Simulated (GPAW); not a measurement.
# Electron transmission: Li chain with one Pt atom in line

The transmission of a Li chain with one Pt atom in line, at zero bias (PBE in GPAW, DZP basis). The grey steps count the channels that the perfect lead has open at each energy, the most that could pass. Spin–orbit coupling is left out. Both spins are treated alike.

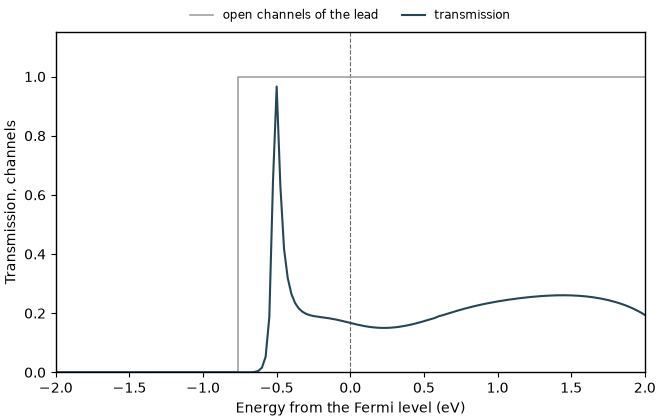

At the Fermi level the lead offers one channel for each spin, of which 0.167 gets through. That makes a conductance of 0.167 G₀ (G₀ = 2e²/h). The leads are straight, evenly spaced chains, which a free chain of such atoms needn't be.

Unless a measurement is named, the values are calculated.

Cost of the run (GPAW, transmission, PBE, LCAO, Li12Pt, 13 atoms, k-mesh 1×1×2, basis dzp, transverse mesh 1×1): 35 s of wall time on 1 thread of Arm Neoverse V2, shared host.
